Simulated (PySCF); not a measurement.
## Run report: C$_{2}$H$_{7}$FGe$_{2}$O$_{2}$, NMR shielding calculation

System: C$_{2}$H$_{7}$FGe$_{2}$O$_{2}$, SMILES O=CO[CH2][Ge@@H]([F])[GeH3].
Method: GIAO PBE/pcSseg-1 NMR shielding, non-relativistic, IEF-PCM water (PySCF 2.14.0).

The geometry comes from this level: GFN2-xTB. Figures and captions count atoms from 1; the log counts them from 0 in places.

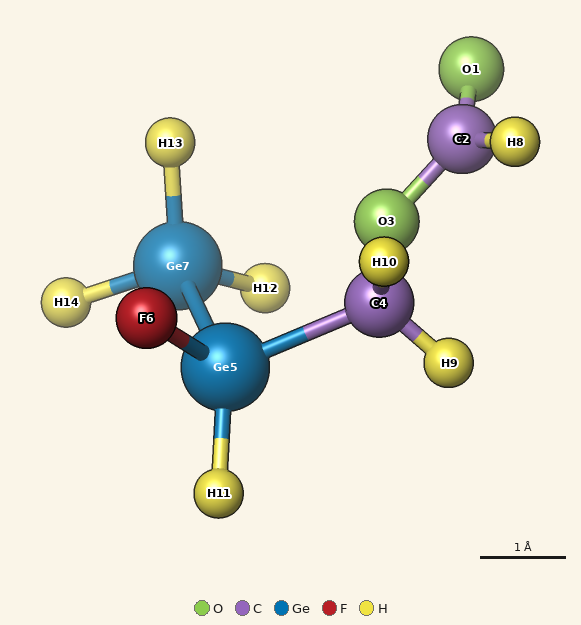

The input geometry (ball-and-stick view, seen at a tilt; atoms are numbered from 1 in the order of the input). Sticks mark near contacts. Bond lengths as drawn: C–Ge 2.02 Å, C–H 1.09 to 1.11 Å, C–O 1.19 to 1.43 Å, F–Ge 1.78 Å, Ge–Ge 2.41 Å and Ge–H 1.49 to 1.53 Å.

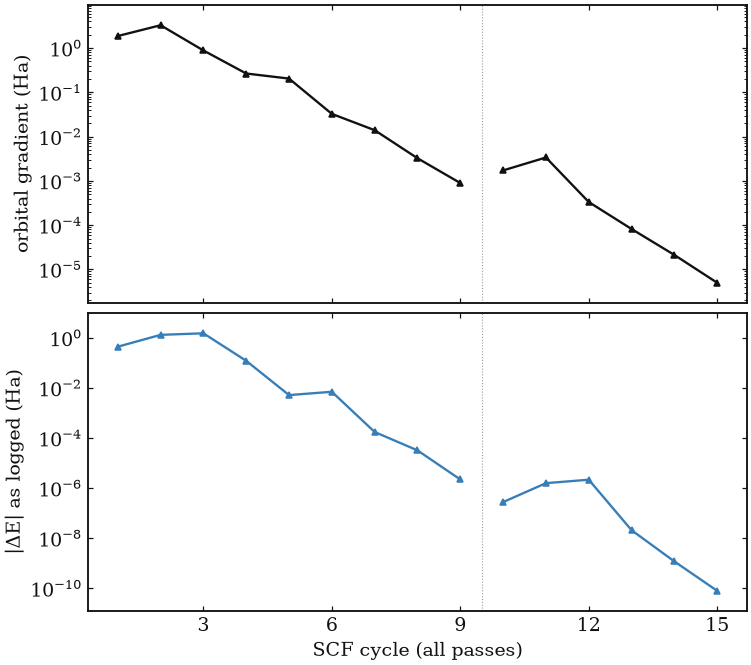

Convergence of the self-consistent field: orbital gradient and size of the energy change against the SCF cycle. The dotted line marks the change from a coarse to the final integration grid. The first 9 cycles use a coarse grid, the final grid takes over at cycle 10, and the field converges after 15 cycles in all.

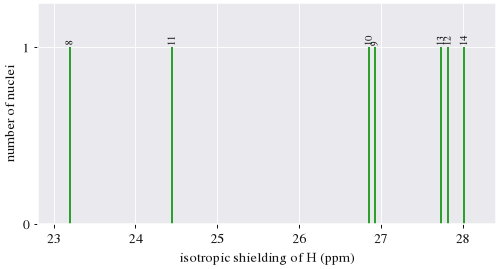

Isotropic shieldings of the hydrogen nuclei in this fixed geometry, labelled by atom number; shielding grows to the right, so chemical shift grows to the left. The least shielded is H8 (23.2 ppm), the most shielded H14 (28.0 ppm).

The input that produced these results follows, with the program's output.

Input file
```
{"job": {"kind": "nmr", "xc": "PBE", "basis": "pcSseg-1", "solvent": "water", "pop": false}, "charge": 0, "multiplicity": 1}
O      1.448978     1.682887     2.288217
C      1.646195     0.749517     1.576709
O      0.832815     0.423807     0.581996
C      1.116708    -0.713005    -0.237595
Ge    -0.695021    -0.976270    -1.087804
F     -1.205836    -2.515152    -0.346331
Ge    -1.898493     0.900220    -0.169333
H      2.515612     0.065626     1.677549
H      1.918541    -0.470865    -0.938640
H      1.430050    -1.561604     0.373794
H     -0.586303    -1.483500    -2.529386
H     -1.204535     2.165877    -0.546982
H     -1.986622     0.770718     1.313877
H     -3.303357     0.985047    -0.704290
```

The first line tells a small driver script what to run in PySCF; the rest is the geometry in Å.

Run as:
```bash
OMP_NUM_THREADS=1 python <driver script> task.json out
```

What the program printed
```
coarse grid: 58160 points
cycle   1  E = -4482.9895648401  dE = -4.420e-01  |g| = 1.871e+00  |ddm| = 3.610e+00
cycle   2  E = -4481.6751308494  dE =  1.314e+00  |g| = 3.284e+00  |ddm| = 3.252e+00
cycle   3  E = -4483.1924032784  dE = -1.517e+00  |g| = 8.846e-01  |ddm| = 2.856e+00
cycle   4  E = -4483.3132588843  dE = -1.209e-01  |g| = 2.666e-01  |ddm| = 6.394e-01
cycle   5  E = -4483.3184356477  dE = -5.177e-03  |g| = 2.048e-01  |ddm| = 2.762e-01
cycle   6  E = -4483.3254509446  dE = -7.015e-03  |g| = 3.264e-02  |ddm| = 1.342e-01
cycle   7  E = -4483.3256248040  dE = -1.739e-04  |g| = 1.399e-02  |ddm| = 3.376e-02
cycle   8  E = -4483.3256569134  dE = -3.211e-05  |g| = 3.255e-03  |ddm| = 1.044e-02
cycle   9  E = -4483.3256591261  dE = -2.213e-06  |g| = 8.958e-04  |ddm| = 3.837e-03
final grid: 120120 points
cycle  10  E = -4483.3255975976  dE =  2.769e-07  |g| = 1.726e-03  |ddm| = 2.692e-03
cycle  11  E = -4483.3255960220  dE =  1.576e-06  |g| = 3.382e-03  |ddm| = 3.757e-03
cycle  12  E = -4483.3255981876  dE = -2.166e-06  |g| = 3.336e-04  |ddm| = 2.393e-03
cycle  13  E = -4483.3255982084  dE = -2.085e-08  |g| = 8.201e-05  |ddm| = 2.735e-04
cycle  14  E = -4483.3255982096  dE = -1.181e-09  |g| = 2.125e-05  |ddm| = 5.692e-05
cycle  15  E = -4483.3255982097  dE = -7.913e-11  |g| = 5.005e-06  |ddm| = 1.649e-05
converged SCF energy = -4483.3255982097

GIAO shielding tensors (ppm)
atom      isotropic    diamagn.    paramagn.     s11        s22        s33       span
  0 O      -93.275     400.947    -494.222   -367.647   -177.362    265.186    632.833
  1 C       15.468     245.634    -230.166    -62.976     52.439     56.940    119.916
  2 O      106.805     405.861    -299.056   -127.222    189.630    258.007    385.229
  3 C      111.990     251.481    -139.491     86.248     98.951    150.772     64.524
  4 Ge    1114.421    2754.610   -1640.189    921.668   1121.114   1300.482    378.815
  5 F      392.896     476.912     -84.016    336.804    384.288    457.597    120.792
  6 Ge    1605.232    2756.496   -1151.264   1583.410   1602.720   1629.566     46.155
  7 H       23.197      26.461      -3.264     19.231     23.905     26.455      7.224
  8 H       26.925      29.949      -3.024     22.494     26.186     32.096      9.602
  9 H       26.860      30.662      -3.802     23.215     26.708     30.658      7.442
 10 H       24.450      27.133      -2.683     17.732     20.135     35.483     17.751
 11 H       27.822      29.923      -2.102     20.817     23.371     39.277     18.461
 12 H       27.740      30.200      -2.459     20.965     23.479     38.775     17.810
 13 H       28.023      28.501      -0.478     21.160     22.281     40.628     19.469
```

Results in brief

| quantity | value |
| --- | --- |
| outcome | converged |
| total energy | −4483.325598 hartree |
| HOMO | −6.66 eV |
| LUMO | −1.40 eV |
| dipole moment | 3.98 D |
| isotropic shielding, O | −93.3 to 106.8 ppm |
| isotropic shielding, C | 15.5 to 112.0 ppm |
| isotropic shielding, Ge | 1114.4 to 1605.2 ppm |
| isotropic shielding, F | 392.9 ppm |
| isotropic shielding, H | 23.2 to 28.0 ppm |
| hardware | 1 CPU thread, shared host |
| wall time | 25 s |
| peak memory | 0.9 GiB |

Notes

Spin–orbit coupling is left out, which matters for the heavy atoms.

Hardware used: one thread of Arm Neoverse V1. The machine was shared with other jobs.
